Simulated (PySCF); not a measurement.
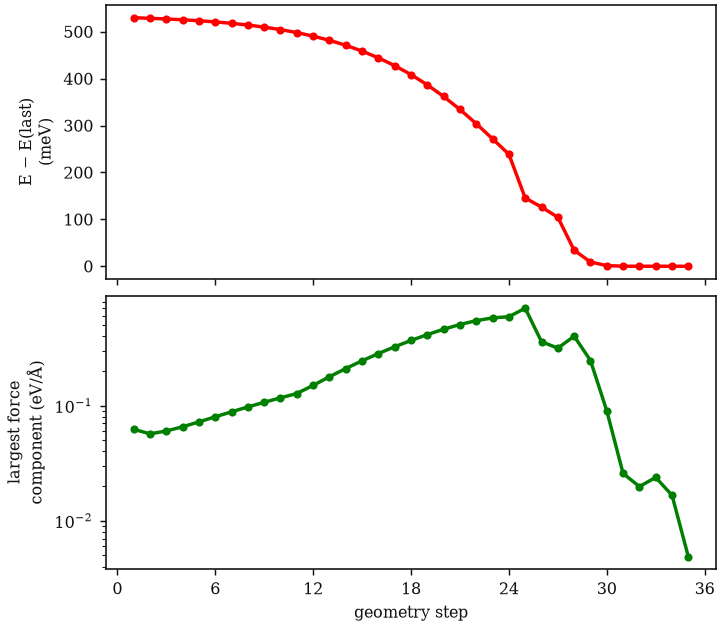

History of a geometry optimisation. The start has point group Cs, which is kept. A held symmetry can leave a saddle point.

Ag2H2 molecule; RKS-based PBE0, Ag def2-TZVP with ECP28, H def2-TZVP; non-relativistic Hamiltonian with scalar-relativistic core potentials; density fitting in PySCF.

Question: How did the optimisation end?

Answer: The optimisation met its thresholds at geometry 35, counting the start as the first. The energy fell by about 530 meV from the first step to the last. The largest force component goes from about 0.062 eV/Å at the start to 5 × 10⁻³ eV/Å at the end, with a peak of 0.7 eV/Å at step 25.

Question: By which step was nine tenths of the energy gained?

Answer: By step 28 of 35.

Timing: the PySCF run behind this (4 atoms in its input) took 56 s on 2 threads of Arm Neoverse V2. The host was shared with other jobs.
